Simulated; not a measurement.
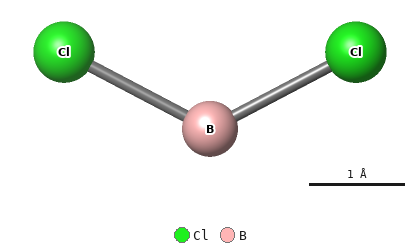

Fig. 1: The input geometry (ball-and-stick view, seen at an oblique angle). Bond lengths as drawn: B–Cl 1.74 Å.

# Run report: BCl2, molecular dynamics (part 1 of 4)

- system: BCl2, multiplicity 2
- method: UKS PBE-D4/def2-SVP

It belongs to a series of runs on one base structure; here: dynamics from the start.

## What the program printed
```
Engine: dft, aarch64-unknown-linux-gnu
Functional definition: PBE
  parameter kappa = 0.804
  parameter beta = 0.06672455060314922
  exchange = pbe_x(kappa = kappa, mu = beta*pi^2/3)
  correlation = pbe_c(beta = beta)
544 factors; their error is unknown
mean field evaluation 1: about -25701.2023 eV, gradient 1.1e1 eV
mean field evaluation 2: about -25700.1880 eV, gradient 1.7e1 eV
mean field evaluation 4: about -25701.9642 eV, gradient 5.0e-1 eV
mean field evaluation 8: about -25701.9382 eV, gradient 3.2e-2 eV
mean field evaluation 16: about -25701.9382 eV, gradient 3.2e-6 eV
mean field -25701.93820841 eV, -944.5288077598 hartree, gradient 3.2e-6 eV, S^2 0.752865; 0 other end points of the search recorded, 0 dependent functions left out
the calculation of the forces begins
reference -25701.93823308 eV, -944.5288086663 hartree; 20, 19 occupied and 30, 31 virtual orbitals, 544 factors
md step     0: t =     0.00 fs  T =   300.0 K  F+E_penalty+E_count = -25702.00933420 eV  E_kin = 0.038778 eV  conserved = -25701.97055620 eV  (29 SCF iters)
these checks for a lower state are left out or cut short: starts, cluster_reference, orbital_swaps, neighbouring_geometries, increment
544 factors; their error is unknown
mean field -25701.93698724 eV, -944.5287628824 hartree, gradient 3.1e-5 eV, S^2 0.752864; 0 other end points of the search recorded, 0 dependent functions left out
the calculation of the forces begins
reference -25701.93701191 eV, -944.5287637890 hartree; 20, 19 occupied and 30, 31 virtual orbitals, 544 factors
md step     1: t =     1.00 fs  T =   290.8 K  F+E_penalty+E_count = -25702.00813450 eV  E_kin = 0.037588 eV  conserved = -25701.97054676 eV  (27 SCF iters)
[... from here on the SCF iterations and repeated set-up lines of each step are left out, up to the last step ...]
md step     2: t =     2.00 fs  T =   264.5 K  F+E_penalty+E_count = -25702.00470583 eV  E_kin = 0.034187 eV  conserved = -25701.97051835 eV  (27 SCF iters)
md step     3: t =     3.00 fs  T =   224.6 K  F+E_penalty+E_count = -25701.99950331 eV  E_kin = 0.029029 eV  conserved = -25701.97047438 eV  (26 SCF iters)
md step     4: t =     4.00 fs  T =   176.4 K  F+E_penalty+E_count = -25701.99322846 eV  E_kin = 0.022808 eV  conserved = -25701.97042081 eV  (28 SCF iters)
md step     5: t =     5.00 fs  T =   126.7 K  F+E_penalty+E_count = -25701.98673576 eV  E_kin = 0.016371 eV  conserved = -25701.97036474 eV  (28 SCF iters)
md step     6: t =     6.00 fs  T =    82.0 K  F+E_penalty+E_count = -25701.98091591 eV  E_kin = 0.010602 eV  conserved = -25701.97031434 eV  (28 SCF iters)
md step     7: t =     7.00 fs  T =    48.7 K  F+E_penalty+E_count = -25701.97656818 eV  E_kin = 0.006291 eV  conserved = -25701.97027707 eV  (24 SCF iters)
md step     8: t =     8.00 fs  T =    31.1 K  F+E_penalty+E_count = -25701.97428320 eV  E_kin = 0.004025 eV  conserved = -25701.97025853 eV  (23 SCF iters)
md step     9: t =     9.00 fs  T =    31.7 K  F+E_penalty+E_count = -25701.97435519 eV  E_kin = 0.004094 eV  conserved = -25701.97026141 eV  (21 SCF iters)
md step    10: t =    10.00 fs  T =    49.9 K  F+E_penalty+E_count = -25701.97673914 eV  E_kin = 0.006454 eV  conserved = -25701.97028509 eV  (23 SCF iters)
md step    11: t =    11.00 fs  T =    83.0 K  F+E_penalty+E_count = -25701.98106074 eV  E_kin = 0.010735 eV  conserved = -25701.97032570 eV  (24 SCF iters)
md step    12: t =    12.00 fs  T =   126.1 K  F+E_penalty+E_count = -25701.98667650 eV  E_kin = 0.016300 eV  conserved = -25701.97037693 eV  (28 SCF iters)
md step    13: t =    13.00 fs  T =   172.8 K  F+E_penalty+E_count = -25701.99277194 eV  E_kin = 0.022341 eV  conserved = -25701.97043130 eV  (28 SCF iters)
md step    14: t =    14.00 fs  T =   216.6 K  F+E_penalty+E_count = -25701.99848033 eV  E_kin = 0.027999 eV  conserved = -25701.97048112 eV  (28 SCF iters)
md step    15: t =    15.00 fs  T =   251.3 K  F+E_penalty+E_count = -25702.00300320 eV  E_kin = 0.032483 eV  conserved = -25701.97052015 eV  (26 SCF iters)
md step    16: t =    16.00 fs  T =   272.1 K  F+E_penalty+E_count = -25702.00571379 eV  E_kin = 0.035170 eV  conserved = -25701.97054346 eV  (27 SCF iters)
md step    17: t =    17.00 fs  T =   276.1 K  F+E_penalty+E_count = -25702.00623465 eV  E_kin = 0.035686 eV  conserved = -25701.97054862 eV  (27 SCF iters)
md step    18: t =    18.00 fs  T =   262.6 K  F+E_penalty+E_count = -25702.00447956 eV  E_kin = 0.033945 eV  conserved = -25701.97053493 eV  (27 SCF iters)
md step    19: t =    19.00 fs  T =   233.3 K  F+E_penalty+E_count = -25702.00066099 eV  E_kin = 0.030157 eV  conserved = -25701.97050449 eV  (27 SCF iters)
md step    20: t =    20.00 fs  T =   191.9 K  F+E_penalty+E_count = -25701.99526031 eV  E_kin = 0.024799 eV  conserved = -25701.97046102 eV  (27 SCF iters)
md step    21: t =    21.00 fs  T =   143.6 K  F+E_penalty+E_count = -25701.98896721 eV  E_kin = 0.018557 eV  conserved = -25701.97041012 eV  (29 SCF iters)
md step    22: t =    22.00 fs  T =    94.6 K  F+E_penalty+E_count = -25701.98259180 eV  E_kin = 0.012234 eV  conserved = -25701.97035805 eV  (28 SCF iters)
md step    23: t =    23.00 fs  T =    51.4 K  F+E_penalty+E_count = -25701.97696084 eV  E_kin = 0.006649 eV  conserved = -25701.97031183 eV  (28 SCF iters)
md step    24: t =    24.00 fs  T =    19.6 K  F+E_penalty+E_count = -25701.97280768 eV  E_kin = 0.002530 eV  conserved = -25701.97027777 eV  (24 SCF iters)
md step    25: t =    25.00 fs  T =     3.2 K  F+E_penalty+E_count = -25701.97067268 eV  E_kin = 0.000412 eV  conserved = -25701.97026059 eV  (21 SCF iters)
md step    26: t =    26.00 fs  T =     4.4 K  F+E_penalty+E_count = -25701.97082822 eV  E_kin = 0.000565 eV  conserved = -25701.97026273 eV  (20 SCF iters)
md step    27: t =    27.00 fs  T =    22.9 K  F+E_penalty+E_count = -25701.97324056 eV  E_kin = 0.002957 eV  conserved = -25701.97028386 eV  (23 SCF iters)
md step    28: t =    28.00 fs  T =    56.1 K  F+E_penalty+E_count = -25701.97757504 eV  E_kin = 0.007254 eV  conserved = -25701.97032095 eV  (23 SCF iters)
md step    29: t =    29.00 fs  T =    99.6 K  F+E_penalty+E_count = -25701.98324360 eV  E_kin = 0.012875 eV  conserved = -25701.97036881 eV  (28 SCF iters)
md step    30: t =    30.00 fs  T =   147.5 K  F+E_penalty+E_count = -25701.98948645 eV  E_kin = 0.019065 eV  conserved = -25701.97042099 eV  (28 SCF iters)
md step    31: t =    31.00 fs  T =   193.4 K  F+E_penalty+E_count = -25701.99547492 eV  E_kin = 0.025004 eV  conserved = -25701.97047050 eV  (28 SCF iters)
md step    32: t =    32.00 fs  T =   231.4 K  F+E_penalty+E_count = -25702.00042107 eV  E_kin = 0.029910 eV  conserved = -25701.97051129 eV  (27 SCF iters)
md step    33: t =    33.00 fs  T =   256.4 K  F+E_penalty+E_count = -25702.00367783 eV  E_kin = 0.033140 eV  conserved = -25701.97053811 eV  (27 SCF iters)
md step    34: t =    34.00 fs  T =   265.2 K  F+E_penalty+E_count = -25702.00482135 eV  E_kin = 0.034274 eV  conserved = -25701.97054776 eV  (27 SCF iters)
md step    35: t =    35.00 fs  T =   256.6 K  F+E_penalty+E_count = -25702.00370407 eV  E_kin = 0.033166 eV  conserved = -25701.97053853 eV  (27 SCF iters)
md step    36: t =    36.00 fs  T =   231.8 K  F+E_penalty+E_count = -25702.00047736 eV  E_kin = 0.029966 eV  conserved = -25701.97051162 eV  (27 SCF iters)
md step    37: t =    37.00 fs  T =   194.2 K  F+E_penalty+E_count = -25701.99557618 eV  E_kin = 0.025106 eV  conserved = -25701.97046990 eV  (27 SCF iters)
md step    38: t =    38.00 fs  T =   148.9 K  F+E_penalty+E_count = -25701.98967011 eV  E_kin = 0.019251 eV  conserved = -25701.97041869 eV  (28 SCF iters)
md step    39: t =    39.00 fs  T =   102.2 K  F+E_penalty+E_count = -25701.98357990 eV  E_kin = 0.013215 eV  conserved = -25701.97036444 eV  (28 SCF iters)
md step    40: t =    40.00 fs  T =    60.8 K  F+E_penalty+E_count = -25701.97817014 eV  E_kin = 0.007855 eV  conserved = -25701.97031492 eV  (28 SCF iters)
md step    41: t =    41.00 fs  T =    30.6 K  F+E_penalty+E_count = -25701.97422807 eV  E_kin = 0.003951 eV  conserved = -25701.97027747 eV  (24 SCF iters)
md step    42: t =    42.00 fs  T =    16.2 K  F+E_penalty+E_count = -25701.97234765 eV  E_kin = 0.002090 eV  conserved = -25701.97025797 eV  (23 SCF iters)
md step    43: t =    43.00 fs  T =    19.9 K  F+E_penalty+E_count = -25701.97283781 eV  E_kin = 0.002578 eV  conserved = -25701.97025968 eV  (21 SCF iters)
md step    44: t =    44.00 fs  T =    41.7 K  F+E_penalty+E_count = -25701.97567149 eV  E_kin = 0.005389 eV  conserved = -25701.97028259 eV  (28 SCF iters)
md step    45: t =    45.00 fs  T =    78.6 K  F+E_penalty+E_count = -25701.98048627 eV  E_kin = 0.010163 eV  conserved = -25701.97032334 eV  (24 SCF iters)
md step    46: t =    46.00 fs  T =   125.8 K  F+E_penalty+E_count = -25701.98663691 eV  E_kin = 0.016261 eV  conserved = -25701.97037586 eV  (27 SCF iters)
md step    47: t =    47.00 fs  T =   176.8 K  F+E_penalty+E_count = -25701.99329057 eV  E_kin = 0.022858 eV  conserved = -25701.97043248 eV  (28 SCF iters)
md step    48: t =    48.00 fs  T =   224.8 K  F+E_penalty+E_count = -25701.99954805 eV  E_kin = 0.029063 eV  conserved = -25701.97048500 eV  (28 SCF iters)
md step    49: t =    49.00 fs  T =   263.4 K  F+E_penalty+E_count = -25702.00457194 eV  E_kin = 0.034045 eV  conserved = -25701.97052650 eV  (27 SCF iters)
md step    50: t =    50.00 fs  T =   287.4 K  F+E_penalty+E_count = -25702.00770054 eV  E_kin = 0.037149 eV  conserved = -25701.97055135 eV  (27 SCF iters)
md step    51: t =    51.00 fs  T =   293.8 K  F+E_penalty+E_count = -25702.00853594 eV  E_kin = 0.037979 eV  conserved = -25701.97055661 eV  (27 SCF iters)
md step    52: t =    52.00 fs  T =   282.0 K  F+E_penalty+E_count = -25702.00699346 eV  E_kin = 0.036452 eV  conserved = -25701.97054136 eV  (27 SCF iters)
md step    53: t =    53.00 fs  T =   253.8 K  F+E_penalty+E_count = -25702.00331174 eV  E_kin = 0.032804 eV  conserved = -25701.97050805 eV  (27 SCF iters)
md step    54: t =    54.00 fs  T =   213.2 K  F+E_penalty+E_count = -25701.99801859 eV  E_kin = 0.027558 eV  conserved = -25701.97046095 eV  (27 SCF iters)
md step    55: t =    55.00 fs  T =   166.0 K  F+E_penalty+E_count = -25701.99186090 eV  E_kin = 0.021454 eV  conserved = -25701.97040659 eV  (28 SCF iters)
md step    56: t =    56.00 fs  T =   118.8 K  F+E_penalty+E_count = -25701.98570233 eV  E_kin = 0.015350 eV  conserved = -25701.97035223 eV  (28 SCF iters)
md step    57: t =    57.00 fs  T =    78.1 K  F+E_penalty+E_count = -25701.98040438 eV  E_kin = 0.010099 eV  conserved = -25701.97030571 eV  (28 SCF iters)
md step    58: t =    58.00 fs  T =    49.7 K  F+E_penalty+E_count = -25701.97670403 eV  E_kin = 0.006430 eV  conserved = -25701.97027369 eV  (24 SCF iters)
md step    59: t =    59.00 fs  T =    37.5 K  F+E_penalty+E_count = -25701.97510846 eV  E_kin = 0.004848 eV  conserved = -25701.97026074 eV  (22 SCF iters)
md step    60: t =    60.00 fs  T =    43.0 K  F+E_penalty+E_count = -25701.97582335 eV  E_kin = 0.005555 eV  conserved = -25701.97026848 eV  (21 SCF iters)
md step    61: t =    61.00 fs  T =    65.2 K  F+E_penalty+E_count = -25701.97872665 eV  E_kin = 0.008431 eV  conserved = -25701.97029544 eV  (21 SCF iters)
md step    62: t =    62.00 fs  T =   101.0 K  F+E_penalty+E_count = -25701.98339200 eV  E_kin = 0.013055 eV  conserved = -25701.97033724 eV  (24 SCF iters)
md step    63: t =    63.00 fs  T =   145.2 K  F+E_penalty+E_count = -25701.98915633 eV  E_kin = 0.018769 eV  conserved = -25701.97038755 eV  (28 SCF iters)
md step    64: t =    64.00 fs  T =   191.7 K  F+E_penalty+E_count = -25701.99521826 eV  E_kin = 0.024779 eV  conserved = -25701.97043918 eV  (28 SCF iters)
md step    65: t =    65.00 fs  T =   234.1 K  F+E_penalty+E_count = -25702.00075140 eV  E_kin = 0.030266 eV  conserved = -25701.97048550 eV  (28 SCF iters)
md step    66: t =    66.00 fs  T =   266.8 K  F+E_penalty+E_count = -25702.00501318 eV  E_kin = 0.034493 eV  conserved = -25701.97052065 eV  (28 SCF iters)
md step    67: t =    67.00 fs  T =   285.4 K  F+E_penalty+E_count = -25702.00743785 eV  E_kin = 0.036897 eV  conserved = -25701.97054067 eV  (27 SCF iters)
md step    68: t =    68.00 fs  T =   287.5 K  F+E_penalty+E_count = -25702.00770192 eV  E_kin = 0.037159 eV  conserved = -25701.97054324 eV  (27 SCF iters)
md step    69: t =    69.00 fs  T =   272.6 K  F+E_penalty+E_count = -25702.00575934 eV  E_kin = 0.035231 eV  conserved = -25701.97052838 eV  (27 SCF iters)
md step    70: t =    70.00 fs  T =   242.5 K  F+E_penalty+E_count = -25702.00184303 eV  E_kin = 0.031345 eV  conserved = -25701.97049781 eV  (27 SCF iters)
md step    71: t =    71.00 fs  T =   201.0 K  F+E_penalty+E_count = -25701.99643585 eV  E_kin = 0.025980 eV  conserved = -25701.97045542 eV  (27 SCF iters)
md step    72: t =    72.00 fs  T =   153.2 K  F+E_penalty+E_count = -25701.99021136 eV  E_kin = 0.019805 eV  conserved = -25701.97040621 eV  (28 SCF iters)
md step    73: t =    73.00 fs  T =   105.2 K  F+E_penalty+E_count = -25701.98395187 eV  E_kin = 0.013596 eV  conserved = -25701.97035634 eV  (27 SCF iters)
md step    74: t =    74.00 fs  T =    63.0 K  F+E_penalty+E_count = -25701.97845003 eV  E_kin = 0.008138 eV  conserved = -25701.97031243 eV  (28 SCF iters)
md step    75: t =    75.00 fs  T =    31.9 K  F+E_penalty+E_count = -25701.97440505 eV  E_kin = 0.004125 eV  conserved = -25701.97028014 eV  (24 SCF iters)
md step    76: t =    76.00 fs  T =    16.0 K  F+E_penalty+E_count = -25701.97232934 eV  E_kin = 0.002065 eV  conserved = -25701.97026414 eV  (22 SCF iters)
md step    77: t =    77.00 fs  T =    17.1 K  F+E_penalty+E_count = -25701.97247671 eV  E_kin = 0.002210 eV  conserved = -25701.97026676 eV  (22 SCF iters)
md step    78: t =    78.00 fs  T =    35.0 K  F+E_penalty+E_count = -25701.97480594 eV  E_kin = 0.004518 eV  conserved = -25701.97028769 eV  (22 SCF iters)
md step    79: t =    79.00 fs  T =    67.0 K  F+E_penalty+E_count = -25701.97898560 eV  E_kin = 0.008662 eV  conserved = -25701.97032406 eV  (24 SCF iters)
md step    80: t =    80.00 fs  T =   108.8 K  F+E_penalty+E_count = -25701.98443933 eV  E_kin = 0.014069 eV  conserved = -25701.97037071 eV  (28 SCF iters)
md step    81: t =    81.00 fs  T =   154.8 K  F+E_penalty+E_count = -25701.99042505 eV  E_kin = 0.020003 eV  conserved = -25701.97042168 eV  (29 SCF iters)
md step    82: t =    82.00 fs  T =   198.5 K  F+E_penalty+E_count = -25701.99613372 eV  E_kin = 0.025664 eV  conserved = -25701.97047017 eV  (28 SCF iters)
md step    83: t =    83.00 fs  T =   234.3 K  F+E_penalty+E_count = -25702.00079605 eV  E_kin = 0.030286 eV  conserved = -25701.97050999 eV  (28 SCF iters)
md step    84: t =    84.00 fs  T =   257.2 K  F+E_penalty+E_count = -25702.00378106 eV  E_kin = 0.033245 eV  conserved = -25701.97053627 eV  (28 SCF iters)
md step    85: t =    85.00 fs  T =   264.0 K  F+E_penalty+E_count = -25702.00467563 eV  E_kin = 0.034130 eV  conserved = -25701.97054546 eV  (27 SCF iters)
md step    86: t =    86.00 fs  T =   253.8 K  F+E_penalty+E_count = -25702.00333832 eV  E_kin = 0.032802 eV  conserved = -25701.97053639 eV  (27 SCF iters)
md step    87: t =    87.00 fs  T =   227.5 K  F+E_penalty+E_count = -25701.99991957 eV  E_kin = 0.029410 eV  conserved = -25701.97050970 eV  (27 SCF iters)
md step    88: t =    88.00 fs  T =   188.6 K  F+E_penalty+E_count = -25701.99484874 eV  E_kin = 0.024380 eV  conserved = -25701.97046864 eV  (28 SCF iters)
md step    89: t =    89.00 fs  T =   142.1 K  F+E_penalty+E_count = -25701.98878446 eV  E_kin = 0.018366 eV  conserved = -25701.97041812 eV  (28 SCF iters)
md step    90: t =    90.00 fs  T =    94.1 K  F+E_penalty+E_count = -25701.98253432 eV  E_kin = 0.012169 eV  conserved = -25701.97036487 eV  (28 SCF iters)
md step    91: t =    91.00 fs  T =    51.3 K  F+E_penalty+E_count = -25701.97694875 eV  E_kin = 0.006633 eV  conserved = -25701.97031602 eV  (29 SCF iters)
md step    92: t =    92.00 fs  T =    19.5 K  F+E_penalty+E_count = -25701.97280435 eV  E_kin = 0.002525 eV  conserved = -25701.97027886 eV  (24 SCF iters)
md step    93: t =    93.00 fs  T =     3.3 K  F+E_penalty+E_count = -25701.97069075 eV  E_kin = 0.000432 eV  conserved = -25701.97025907 eV  (21 SCF iters)
md step    94: t =    94.00 fs  T =     5.1 K  F+E_penalty+E_count = -25701.97092149 eV  E_kin = 0.000662 eV  conserved = -25701.97025984 eV  (21 SCF iters)
md step    95: t =    95.00 fs  T =    24.8 K  F+E_penalty+E_count = -25701.97348425 eV  E_kin = 0.003203 eV  conserved = -25701.97028122 eV  (22 SCF iters)
md step    96: t =    96.00 fs  T =    59.7 K  F+E_penalty+E_count = -25701.97804053 eV  E_kin = 0.007720 eV  conserved = -25701.97032005 eV  (24 SCF iters)
md step    97: t =    97.00 fs  T =   105.2 K  F+E_penalty+E_count = -25701.98397509 eV  E_kin = 0.013605 eV  conserved = -25701.97037057 eV  (28 SCF iters)
md step    98: t =    98.00 fs  T =   155.2 K  F+E_penalty+E_count = -25701.99048616 eV  E_kin = 0.020061 eV  conserved = -25701.97042534 eV  (28 SCF iters)
md step    99: t =    99.00 fs  T =   202.9 K  F+E_penalty+E_count = -25701.99670153 eV  E_kin = 0.026225 eV  conserved = -25701.97047695 eV  (28 SCF iters)
md step   100: t =   100.00 fs  T =   242.0 K  F+E_penalty+E_count = -25702.00179956 eV  E_kin = 0.031281 eV  conserved = -25701.97051832 eV  (27 SCF iters)
md step   101: t =   101.00 fs  T =   267.5 K  F+E_penalty+E_count = -25702.00512028 eV  E_kin = 0.034576 eV  conserved = -25701.97054426 eV  (28 SCF iters)
md step   102: t =   102.00 fs  T =   276.2 K  F+E_penalty+E_count = -25702.00624986 eV  E_kin = 0.035698 eV  conserved = -25701.97055138 eV  (27 SCF iters)
md step   103: t =   103.00 fs  T =   267.2 K  F+E_penalty+E_count = -25702.00507210 eV  E_kin = 0.034533 eV  conserved = -25701.97053902 eV  (27 SCF iters)
md step   104: t =   104.00 fs  T =   241.9 K  F+E_penalty+E_count = -25702.00178046 eV  E_kin = 0.031271 eV  conserved = -25701.97050896 eV  (27 SCF iters)
md step   105: t =   105.00 fs  T =   204.1 K  F+E_penalty+E_count = -25701.99685119 eV  E_kin = 0.026386 eV  conserved = -25701.97046505 eV  (27 SCF iters)
md step   106: t =   106.00 fs  T =   159.1 K  F+E_penalty+E_count = -25701.99098097 eV  E_kin = 0.020568 eV  conserved = -25701.97041307 eV  (28 SCF iters)
md step   107: t =   107.00 fs  T =   113.2 K  F+E_penalty+E_count = -25701.98499473 eV  E_kin = 0.014635 eV  conserved = -25701.97036016 eV  (28 SCF iters)
md step   108: t =   108.00 fs  T =    72.9 K  F+E_penalty+E_count = -25701.97973360 eV  E_kin = 0.009420 eV  conserved = -25701.97031336 eV  (29 SCF iters)
md step   109: t =   109.00 fs  T =    43.8 K  F+E_penalty+E_count = -25701.97593949 eV  E_kin = 0.005660 eV  conserved = -25701.97027942 eV  (24 SCF iters)
md step   110: t =   110.00 fs  T =    30.1 K  F+E_penalty+E_count = -25701.97415033 eV  E_kin = 0.003887 eV  conserved = -25701.97026316 eV  (28 SCF iters)
md step   111: t =   111.00 fs  T =    33.7 K  F+E_penalty+E_count = -25701.97462434 eV  E_kin = 0.004358 eV  conserved = -25701.97026676 eV  (20 SCF iters)
md step   112: t =   112.00 fs  T =    54.3 K  F+E_penalty+E_count = -25701.97730518 eV  E_kin = 0.007016 eV  conserved = -25701.97028948 eV  (22 SCF iters)
md step   113: t =   113.00 fs  T =    89.0 K  F+E_penalty+E_count = -25701.98183368 eV  E_kin = 0.011506 eV  conserved = -25701.97032775 eV  (24 SCF iters)
md step   114: t =   114.00 fs  T =   133.3 K  F+E_penalty+E_count = -25701.98760323 eV  E_kin = 0.017227 eV  conserved = -25701.97037590 eV  (28 SCF iters)
md step   115: t =   115.00 fs  T =   181.2 K  F+E_penalty+E_count = -25701.99384800 eV  E_kin = 0.023421 eV  conserved = -25701.97042713 eV  (28 SCF iters)
md step   116: t =   116.00 fs  T =   226.5 K  F+E_penalty+E_count = -25701.99974987 eV  E_kin = 0.029275 eV  conserved = -25701.97047492 eV  (28 SCF iters)
md step   117: t =   117.00 fs  T =   263.3 K  F+E_penalty+E_count = -25702.00454578 eV  E_kin = 0.034033 eV  conserved = -25701.97051317 eV  (28 SCF iters)
md step   118: t =   118.00 fs  T =   286.9 K  F+E_penalty+E_count = -25702.00762397 eV  E_kin = 0.037086 eV  conserved = -25701.97053748 eV  (27 SCF iters)
md step   119: t =   119.00 fs  T =   294.4 K  F+E_penalty+E_count = -25702.00859636 eV  E_kin = 0.038051 eV  conserved = -25701.97054488 eV  (27 SCF iters)
md step   120: t =   120.00 fs  T =   284.8 K  F+E_penalty+E_count = -25702.00734355 eV  E_kin = 0.036809 eV  conserved = -25701.97053478 eV  (27 SCF iters)
md step   121: t =   121.00 fs  T =   259.3 K  F+E_penalty+E_count = -25702.00402680 eV  E_kin = 0.033519 eV  conserved = -25701.97050816 eV  (27 SCF iters)
md step   122: t =   122.00 fs  T =   221.3 K  F+E_penalty+E_count = -25701.99906993 eV  E_kin = 0.028602 eV  conserved = -25701.97046833 eV  (28 SCF iters)
md step   123: t =   123.00 fs  T =   175.5 K  F+E_penalty+E_count = -25701.99310905 eV  E_kin = 0.022689 eV  conserved = -25701.97041990 eV  (28 SCF iters)
md step   124: t =   124.00 fs  T =   128.0 K  F+E_penalty+E_count = -25701.98691669 eV  E_kin = 0.016548 eV  conserved = -25701.97036907 eV  (28 SCF iters)
md step   125: t =   125.00 fs  T =    85.0 K  F+E_penalty+E_count = -25701.98130440 eV  E_kin = 0.010982 eV  conserved = -25701.97032224 eV  (28 SCF iters)
md step   126: t =   126.00 fs  T =    52.1 K  F+E_penalty+E_count = -25701.97701694 eV  E_kin = 0.006731 eV  conserved = -25701.97028603 eV  (24 SCF iters)
md step   127: t =   127.00 fs  T =    33.8 K  F+E_penalty+E_count = -25701.97462919 eV  E_kin = 0.004363 eV  conserved = -25701.97026571 eV  (23 SCF iters)
```

The PBE-D4/def2-SVP dynamics run behind this (3 atoms in its input) took 5 min of wall time on one thread of Arm Neoverse V1. Launch command: `dft run input.yaml --threads 1 --pin off --max-ram 2048MiB --backend cpu --events-out ev --progress --plain --runs-dir out`. The host was shared with other jobs. The program was a development build.
